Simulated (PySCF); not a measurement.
# Run report: C₃H₉B, geometry relaxation

System: C₃H₉B, SMILES CB(C)C.
Method: PBE0-D3(BJ)/def2-SVPD geometry optimisation, gas phase (PySCF 2.14.0).

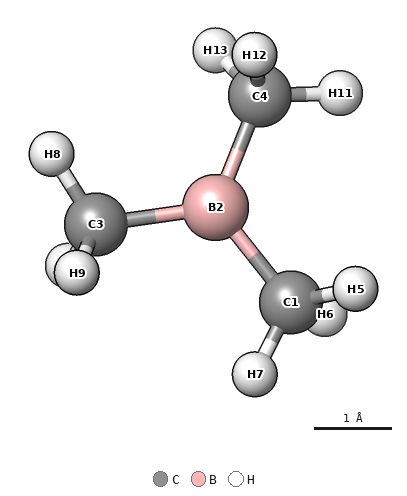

The structure as given in the input (ball-and-stick view, seen at a tilt; atoms are numbered from 1 in the order of the input).

### Input
```
{"job": {"xc": "PBE0", "basis": "def2-SVPD", "d3": "d3bj", "grid": 2, "kind": "geom"}, "charge": 0, "multiplicity": 1}
C     -1.190379    -0.993519     0.287079
B      0.001178    -0.001108    -0.005445
C      1.485868    -0.533789    -0.030600
C     -0.293346     1.526901    -0.263587
H     -2.004880    -0.864930    -0.424254
H     -1.616731    -0.772253     1.265990
H     -0.909586    -2.044011     0.288076
H      2.218615     0.200258    -0.357169
H      1.587734    -1.414611    -0.662755
H      1.775006    -0.855200     0.970282
H     -1.302173     1.837167    -0.002383
H     -0.157896     1.738929    -1.324922
H      0.406592     2.176167     0.259687
```

The first line tells a small driver script what to run in PySCF; the rest is the geometry in Å.

Run on 1 CPU thread, shared host.

Command:
```bash
OMP_NUM_THREADS=1 python <driver script> task.json out
```

### Log
```
step   0  E = -144.32217508  max force = 0.009946
step   1  E = -144.32351226  max force = 0.001335
step   2  E = -144.32352852  max force = 0.000533
step   3  E = -144.32353124  max force = 0.000129
optimisation converged
```

### Trajectory as extended XYZ (Å, eV, eV/Å), 4 frames, from step=0 to step=3
```
13
Properties=species:S:1:pos:R:3:forces:R:3 step=0 energy=-3927.20642
C    -1.1904   -0.9935    0.2871    0.5114   0.1047  -0.1879
B     0.0012   -0.0011   -0.0054    0.0000  -0.0004   0.0107
C     1.4859   -0.5338   -0.0306   -0.3879   0.3547  -0.1698
C    -0.2933    1.5269   -0.2636   -0.0901  -0.4724   0.2898
H    -2.0049   -0.8649   -0.4243   -0.3554   0.1474  -0.2803
H    -1.6167   -0.7722    1.2660   -0.1783   0.1861   0.4057
H    -0.9096   -2.0440    0.2881    0.1368  -0.4106   0.0201
H     2.2186    0.2003   -0.3572    0.2819   0.3141  -0.1075
H     1.5877   -1.4146   -0.6628   -0.0274  -0.4144  -0.2162
H     1.7750   -0.8552    0.9703    0.0508  -0.1777   0.4573
H    -1.3022    1.8372   -0.0024   -0.4265   0.1012   0.0731
H    -0.1579    1.7389   -1.3249    0.1181   0.0368  -0.4686
H     0.4066    2.1762    0.2597    0.3666   0.2306   0.1735
13
Properties=species:S:1:pos:R:3:forces:R:3 step=1 energy=-3927.24280
C    -1.1564   -1.0285    0.2555   -0.0535  -0.0481   0.0292
B     0.0059   -0.0074   -0.0258   -0.0021   0.0004   0.0016
C     1.4948   -0.5070   -0.0977    0.0646  -0.0325  -0.0152
C    -0.3242    1.5167   -0.2239   -0.0100   0.0686  -0.0114
H    -1.9867   -0.8933   -0.4587    0.0187   0.0196   0.0150
H    -1.5940   -0.7947    1.2441    0.0155   0.0162  -0.0371
H    -0.8659   -2.0883    0.2605    0.0161   0.0002  -0.0047
H     2.2292    0.2425   -0.4246   -0.0070   0.0174   0.0070
H     1.5927   -1.4028   -0.7336   -0.0201   0.0117   0.0234
H     1.7910   -0.8433    0.9141   -0.0285   0.0066  -0.0230
H    -1.3473    1.8176    0.0422   -0.0082  -0.0177   0.0002
H    -0.1839    1.7445   -1.2982    0.0095  -0.0197   0.0325
H     0.3908    2.1706    0.3022    0.0051  -0.0229  -0.0175
13
Properties=species:S:1:pos:R:3:forces:R:3 step=2 energy=-3927.24325
C    -1.1564   -1.0293    0.2557   -0.0073  -0.0274   0.0065
B     0.0060   -0.0078   -0.0261   -0.0006   0.0020  -0.0003
C     1.4956   -0.5065   -0.0985    0.0239  -0.0023  -0.0169
C    -0.3246    1.5166   -0.2235   -0.0136   0.0229   0.0080
H    -1.9858   -0.8907   -0.4580    0.0028   0.0079  -0.0003
H    -1.5926   -0.7921    1.2428    0.0023   0.0089  -0.0031
H    -0.8654   -2.0892    0.2604    0.0033   0.0057  -0.0018
H     2.2293    0.2449   -0.4231   -0.0063   0.0019   0.0049
H     1.5920   -1.4024   -0.7333   -0.0056   0.0001   0.0046
H     1.7874   -0.8432    0.9134   -0.0094  -0.0003   0.0034
H    -1.3483    1.8158    0.0427    0.0020  -0.0064  -0.0011
H    -0.1832    1.7417   -1.2972    0.0045  -0.0071  -0.0003
H     0.3922    2.1687    0.3009    0.0039  -0.0058  -0.0036
13
Properties=species:S:1:pos:R:3:forces:R:3 step=3 energy=-3927.24332
C    -1.1559   -1.0299    0.2557    0.0020  -0.0015  -0.0007
B     0.0061   -0.0077   -0.0265    0.0015  -0.0014  -0.0001
C     1.4958   -0.5065   -0.0990    0.0003   0.0046  -0.0066
C    -0.3251    1.5169   -0.2233   -0.0022  -0.0020   0.0059
H    -1.9849   -0.8895   -0.4580   -0.0012  -0.0002  -0.0015
H    -1.5914   -0.7903    1.2424   -0.0013   0.0010   0.0024
H    -0.8646   -2.0894    0.2604   -0.0010   0.0016   0.0001
H     2.2295    0.2455   -0.4214    0.0004  -0.0016   0.0014
H     1.5915   -1.4025   -0.7335    0.0010  -0.0002  -0.0004
H     1.7841   -0.8437    0.9137   -0.0013  -0.0006   0.0039
H    -1.3489    1.8154    0.0430    0.0015   0.0005  -0.0005
H    -0.1831    1.7400   -1.2972    0.0002  -0.0010  -0.0039
H     0.3931    2.1682    0.3000    0.0002   0.0009   0.0000
```

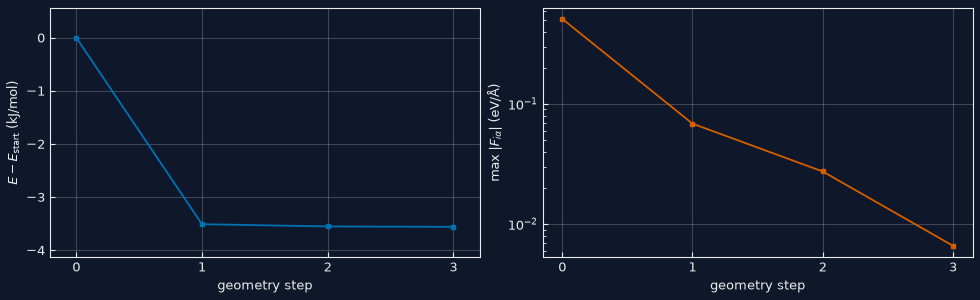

Progress of the relaxation, step by step (steps are counted from 0).

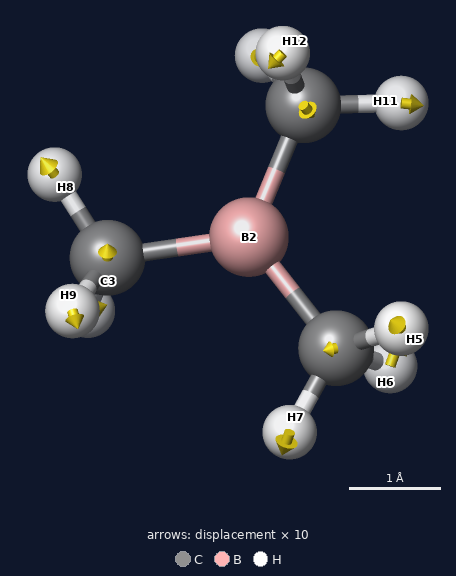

The starting structure with the displacements as yellow arrows, magnified 10 times (ball-and-stick view, seen on its broad side). The two geometries are laid on each other by the best rigid fit. H6 moves most after the best rigid fit: 0.040 Å. By element the largest moves are H 0.040 Å, C 0.025 Å, B 0.003 Å. Among the contacts that change: C3–H10 1.090 → 1.106 Å, C1–H5 1.089 → 1.103 Å, B2–C3 1.578 → 1.573 Å. Among the angles that change: B2–C4–H12 108.9° → 106.9°. After 3 geometry steps the energy has fallen by 3.56 kJ/mol. Largest force component: 0.51 eV/Å at the start, 0.0066 eV/Å at the end. (Atoms are counted from 1 in the order of the input.)

### Summary

| quantity | value |
| --- | --- |
| outcome | converged |
| total energy | −144.323531 hartree |
| dipole moment | 0.02 D |
| point group | C1 |
| wall time | 23 s |
| peak memory | 0.58 GiB |

Hardware used: one thread of Arm Neoverse V2. The machine was shared with other jobs.
